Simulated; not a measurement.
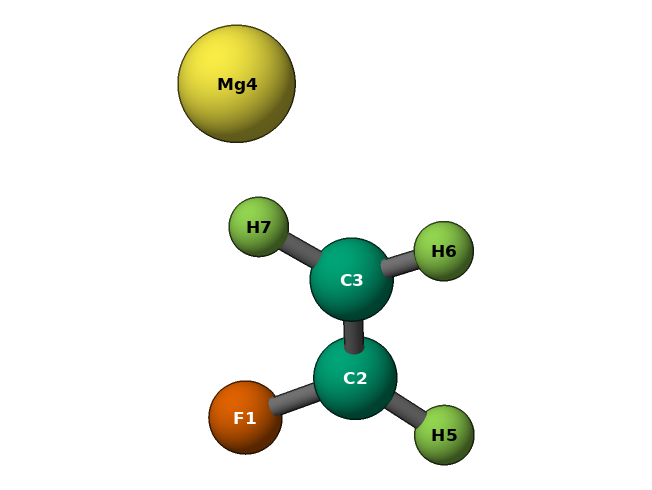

The questions are on Mulliken charges. The computed structure is the end point of a PBE0-D4/def2-TZVP optimisation. No frequency run is at hand to confirm it as a minimum. Method: RKS PBE0-D4/def2-TZVP.

Give the Mulliken charges atom by atom.

| atom | value (e) |
| --- | --- |
| F1 | −0.18 |
| C2 | 0.09 |
| C3 | −0.31 |
| Mg4 | −0.01 |
| H5 | 0.12 |
| H6 | 0.14 |
| H7 | 0.16 |

Mulliken values depend strongly on the basis set and can even reverse the polarity of a bond.

The PBE0-D4/def2-TZVP run behind this (7 atoms in its input) took 46 s of wall time on 2 threads of Arm Neoverse V2. The host was shared with other jobs. The program was a development build.
